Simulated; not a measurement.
## Ligand exchange: InH2(CH3) + C4H11N → InH2(NH2) + C5H12

Gas-phase species: InH2(CH3), singlet; C4H11N `CC(C)CN`, singlet; InH2(NH2), singlet; C5H12 (isopentane) `CCC(C)C`, singlet. The partners trade CH3 for NH2: In–CH3 and C–NH2 bonds give way to In–NH2 and C–CH3.

Shapes, held fixed at every level: PBE0-D4/def2-TZVP. Flexible molecules stand in one conformer, not always the lowest. Programs: an electronic-structure code. Electronic energies: no zero-point or thermal term.

| level | kind | ΔE (kJ/mol) | less CCSD(T)/def2-TZVPP |
| --- | --- | --- | --- |
| HF/def2-SVP | Hartree–Fock | -61.1 | +10.5 |
| PBE-D4/def2-TZVPP | GGA | -68.5 | +3.1 |
| wB97M-V/def2-TZVPP | range-separated hybrid | -69.9 | +1.7 |
| wB97X-V/def2-TZVPP | range-separated hybrid | -70.8 | +0.8 |
| B2PLYP/def2-TZVPP | double hybrid | -73.4 | -1.8 |
| CCSD/def2-SVP | coupled cluster or CI | -70.3 | +1.3 |
| CCSD(T)/def2-TZVPP | coupled cluster or CI | -71.6 | 0.0 |

The highest level, CCSD(T)/def2-TZVPP, gives ΔE = -71.6 kJ/mol; the levels span -73.4 to -61.1. The column of differences is taken from that level and isn't an error. No measured value is set beside it here. For atoms past krypton def2 sets carry core potentials with scalar relativity. Outer-core shells of In are correlated, in sets that cover them unevenly.

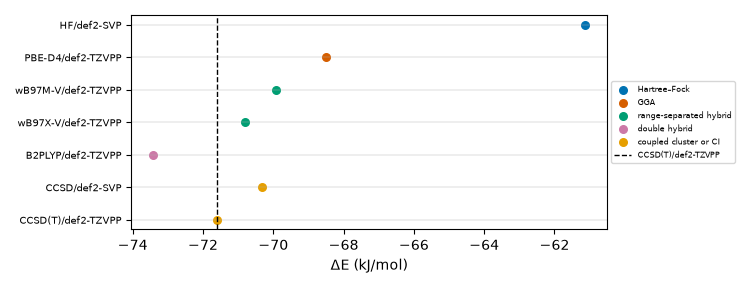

The values of the table, level by level.

Cost: 26 timed runs behind this (inputs of 6 to 17 atoms) took 1.1 s to 16 min of wall time each (median 10 s), on 2 to 4 threads of AMD EPYC 7R13 (where recorded), plus one NVIDIA H100 GPU for 6 of the runs. Some hosts and some GPUs were shared, so the times are rough. The program was a development build.
